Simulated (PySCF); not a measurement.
Frequency calculation, with input and output: CH$_{3}$B

System: CH$_{3}$B.
Method: RKS PBE0-D4/def2-TZVP, density fitting (PySCF 2.14.0).

The geometry comes from this level: PBE0-D4/def2-TZVP.

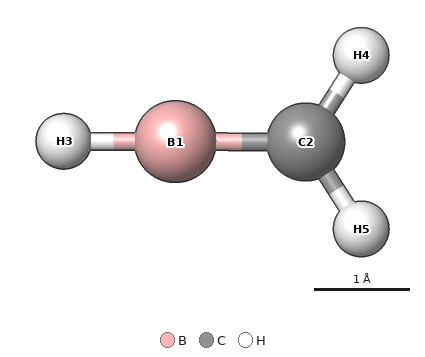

The structure (ball-and-stick view, seen on its broad side; atoms are numbered from 1 in the order of the input).

## Results in brief

- outcome: converged
- total energy: −1758.2270 eV
- hardware: 4 threads of Oxide Virtual Turin-like, 27 GiB of memory available, shared host
- wall time: 12 s (CPU time 43 s)
- peak memory: 1.1 GiB

## The input
```python
import json, numpy as np
from pyscf import gto, scf, dft, mp, cc
EV, BOHR = 27.211386245988, 0.529177210903
mol = gto.M(atom="""
B -0.633784 -0.507410 0.990324
C -0.827868 -0.179028 -0.329784
H -0.467792 -0.788397 2.119386
H -1.194824 0.794581 -0.641347
H -0.625923 -0.873512 -1.140041
""", basis="def2-tzvp", charge=0, spin=0, max_memory=7225, verbose=0)
def mean_field(mol, dm=None):
    mf = dft.RKS(mol, xc="pbe0").density_fit()
    mf.conv_tol = 1e-9; mf.grids.level = 4
    mf.kernel(dm0=dm)
    if not mf.converged: mf = mf.newton().run(mf.mo_coeff, mf.mo_occ)
    assert mf.converged
    return mf
def d4(mol):
    from pyscf.dispersion.dftd4 import DFTD4Dispersion
    real = gto.M(atom=[(mol.atom_pure_symbol(i), mol.atom_coord(i)) for i in range(5)], unit='B', charge=mol.charge, spin=None, basis='def2-svp', verbose=0)
    r = DFTD4Dispersion(real, xc="pbe0", atm=True).get_dispersion(grad=True); return r["energy"], r["gradient"]
def energy_and_gradient(mol, dm=None):
    mf = mean_field(mol, dm); e, g = d4(mol)
    return mf, (mf.e_tot + e) * EV, (mf.nuc_grad_method().kernel()[:5] + g) * EV / BOHR
out = {}
from pyscf.hessian import thermo
mf = mean_field(mol); n = mol.natm; h = mf.Hessian().kernel(); x0 = mol.atom_coords()
for i in range(n):
    for a in range(3):
        g = []
        for s in (1, -1):
            x = x0.copy(); x[i, a] += s * 0.005; g.append(d4(mol.set_geom_(x, unit='B', inplace=False))[1])
        h[i, :, a, :] += (g[0] - g[1]) / 0.01
for i in range(n): h[i, i] -= h[i].sum(0)  # translational sum rule: the analytic Hessian lacks the grid's response
w = thermo.harmonic_analysis(mol, h, imaginary_freq=False)['freq_wavenumber']; r = w[w > 0] * 1.239842e-4; T = [298.15, 498.15, 698.15, 898.15]
print("Vibrations: " + " ".join(f"{a:.2f}" for a in w) + f" cm⁻¹, zero-point energy {r.sum() / 2:.6f} eV")
A = [r.sum() / 2 + 8.617333e-5 * t * np.log(1 - np.exp(-r / 8.617333e-5 / t)).sum() for t in T]
out.update(energy=(mf.e_tot + d4(mol)[0]) * EV, converged=True, hessian=(h.transpose(0, 2, 1, 3).reshape(3 * n, -1) * EV / BOHR**2).round(5).tolist(), temperatures=T, free_energy=A)
out['s2'] = mf.spin_square()[0]; out['nelec'] = mol.nelec
print(f"Total energy {out['energy']:.6f} eV, <S^2> {out['s2']:.4f}")
json.dump(out, open("out.json", "w"), default=float)
```

Command:
```bash
OMP_NUM_THREADS=4 python run.py
```

## Output
```
Vibrations: 399.71 654.95 731.96 911.10 1270.43 1520.95 2834.75 3157.81 3225.89 cm⁻¹, zero-point energy 0.911752 eV
Total energy -1758.227043 eV, <S^2> 0.0000
```

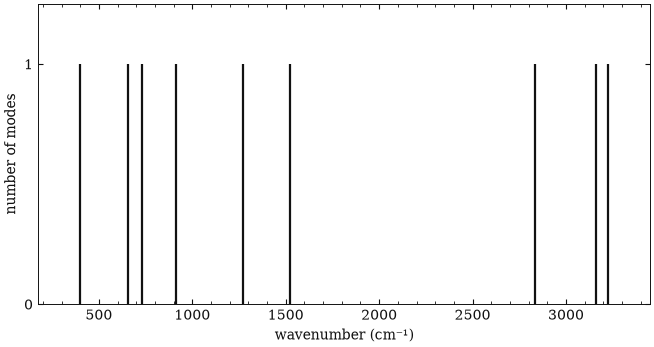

Harmonic vibrational wavenumbers from the force constants; neighbouring modes closer than 13 cm⁻¹ are counted in one stick. 9 modes from 400 to 3226 cm⁻¹, none imaginary.
